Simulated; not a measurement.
System: CrH₆N₃ (Cr(NH2)3) (charge +1, triplet).

```yaml
atoms:
  - { symbol: Cr, position_ang: [0.0230, -0.0546, 0.5677] }
  - { symbol: N, position_ang: [1.6985, -0.0305, -0.0027] }
  - { symbol: H, position_ang: [2.1844, -0.8519, -0.3781] }
  - { symbol: H, position_ang: [2.2177, 0.8295, -0.2081] }
  - { symbol: N, position_ang: [-0.7324, 1.5246, 0.2782] }
  - { symbol: H, position_ang: [-1.5224, 1.8545, 0.8464] }
  - { symbol: H, position_ang: [-0.7069, 2.0401, -0.6073] }
  - { symbol: N, position_ang: [-0.7891, -1.5240, -0.0076] }
  - { symbol: H, position_ang: [-1.6029, -1.9152, 0.4829] }
  - { symbol: H, position_ang: [-0.7698, -1.8724, -0.9714] }
```

Geometry: r2SCAN-D4/def2-SVP; ⟨S²⟩ = 2.25, above the pure value of 2.00.

These are results of UKS PBE0-D4/def2-TZVP, not measurements.

What can the converged electron density, electron localisation function and spin density tell about the bonding?

Answer. Cr–N (1.77 Å): ρ is about 1.2 e/Å³ halfway; the ELF peaks at about 0.90 in the valence shell of N, 0.6 Å from its nucleus, and is about 0.30 at the midpoint.
N–H (1.03 Å): the density is about 2.9 e/Å³ at the midpoint; the ELF climbs to about 1 towards the hydrogen, as it does in any bond to H: an ordinary covalent bond to hydrogen.
The unpaired spin (2 electrons) lies mostly on Cr1 (about 2.5), in electrons by Hirshfeld's partition, with opposite, polarisation-induced spin on N2, N8 and N5.

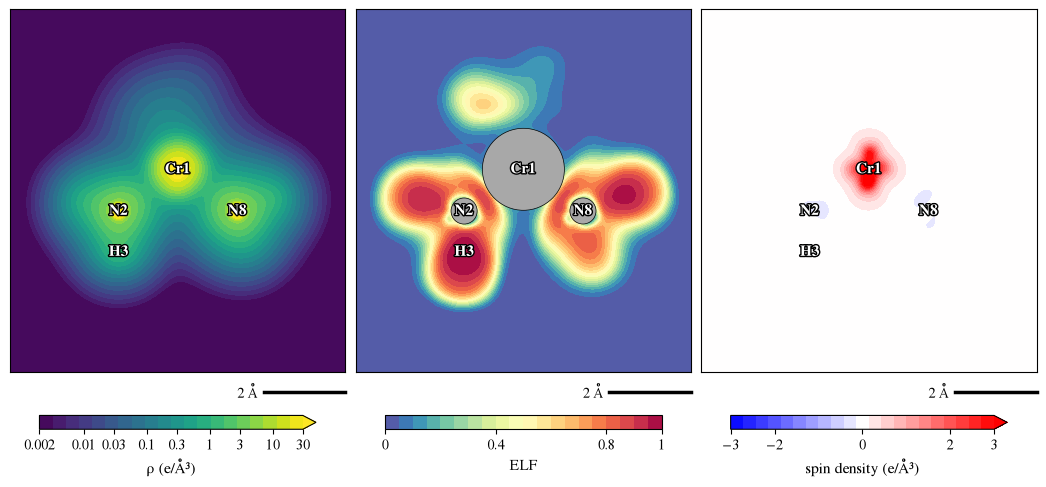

Computed electron density, electron localisation function and spin density on the plane of atoms N2, Cr1 and N8, in this order. Grey discs cover the atomic cores in the ELF map. 

Run time: the PBE0-D4/def2-TZVP single point behind this (10 atoms in its input) needed 2.9 s of wall time on 4 threads of Intel Xeon 6975P-C. Command: `dft run in.yaml --threads 4 --pin off --events-out ev --progress --plain --max-ram 8704MiB`. The host was shared, and the program was a development build.
